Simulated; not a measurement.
# What relaxation does to 68SiO₂–32ZnO (mol %) glass

A 68SiO₂–32ZnO (mol %) glass at 3.05 g/cm³. 212 atoms were held at 4000 K as a melt, then quenched to 300 K at 100 K/ps, with the pair potential of Pedone and co-workers (2006). After that cell and atoms were relaxed with PBE, which took the density from 3.05 to 2.99 g/cm³. The plots compare the cell that the potential left with the relaxed one, as smoothed shares.

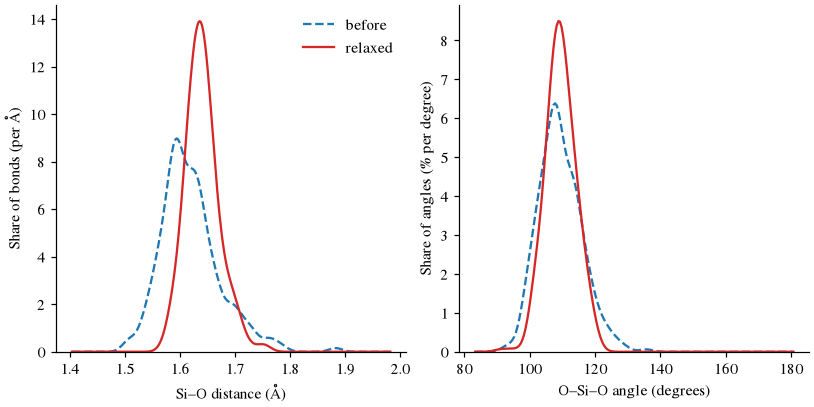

The mean Si–O bond goes from 1.620 to 1.641 Å, and its spread from 0.055 to 0.030 Å. The O–Si–O angles average 109.3° before and 109.4° after, with standard deviations of 6.5° and 4.5°. The relaxation frees 83 meV per atom; the start was a snapshot at 300 K, so about 39 meV of it is heat, and part of the first spread is thermal motion. No Si atom changes its number of O neighbours.

Values given without a source come from calculations.

Measured cost of the runs behind these results (PBE, Zn25Si54O133, 212 atoms, k-mesh 1×1×1, cutoff 420 eV), all on 4 threads of Arm Neoverse V1, shared host:

| run | wall time |
| --- | --- |
| SCF | 2 min |
| cell relaxation | 66 min |
